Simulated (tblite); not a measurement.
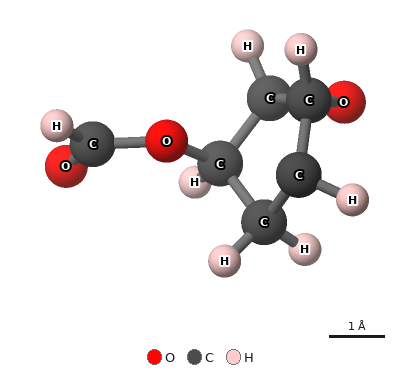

Starting structure of C6H7O3 (multiplicity 2). The picture is a ball-and-stick view, seen face on.

Theory: GFN2-xTB geometry optimisation, gas phase in tblite.

```xyz
16

O     2.9268   -1.2422    0.1713
C     2.5419   -0.0292    0.1058
O     1.2174    0.2903    0.0594
C     0.1648   -0.6708    0.0453
C    -0.5999   -0.3855   -1.2181
C    -1.1276    1.0091   -0.8604
C    -1.3288    1.0020    0.6183
O    -2.0665   -0.0734    1.0515
C    -0.7234   -0.2880    1.1919
H     3.2587    0.7741    0.1165
H     0.5395   -1.7009    0.1022
H    -1.3990   -1.1124   -1.4329
H     0.1378   -0.2843   -2.0444
H    -2.0933    1.1249   -1.3818
H    -1.1249    1.8834    1.2473
H    -0.3314   -0.2881    2.2168
```

Q: Predict the outcome.

A: After 79 geometry steps the energy has fallen by 1.566 eV. The largest move after the best rigid fit is that of H15, 1.06 Å. By element the largest moves are H 1.06 Å, C 0.53 Å, O 0.53 Å. Among the contacts that change: O1–C2 1.274 → 1.194 Å, C7–O8 1.374 → 1.431 Å, C7–C9 1.536 → 1.483 Å, C6–C7 1.492 → 1.443 Å. Bond angles that change, for instance: C5–C6–H14 106.6° → 124.4°, C7–C6–H14 110.5° → 125.2°, C9–C7–H15 112.7° → 123.1°.

The structure at the end:

```xyz
16

O     2.7813   -1.6038    0.3207
C     2.6706   -0.4340    0.1101
O     1.5495    0.2499   -0.0467
C     0.3095   -0.4631    0.0414
C    -0.5477   -0.1879   -1.2144
C    -1.6004    0.7697   -0.7879
C    -1.6717    0.8310    0.6523
O    -1.7807   -0.4402    1.3003
C    -0.5070    0.0940    1.2001
H     3.5181    0.2643    0.0087
H     0.5305   -1.5276    0.1778
H    -0.9786   -1.1240   -1.5890
H     0.0745    0.2215   -2.0151
H    -2.2019    1.3452   -1.4602
H    -2.1532    1.6466    1.1733
H    -0.0007    0.3674    2.1173
```

After the run, drawn alike:

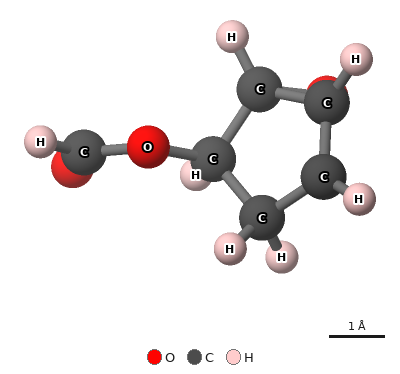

The GFN2-xTB geometry optimisation behind this (16 atoms in its input) needed 0.37 s of wall time on one thread of Arm Neoverse V2, with a peak memory of 0.18 GiB. The host was shared, so the time is rough.
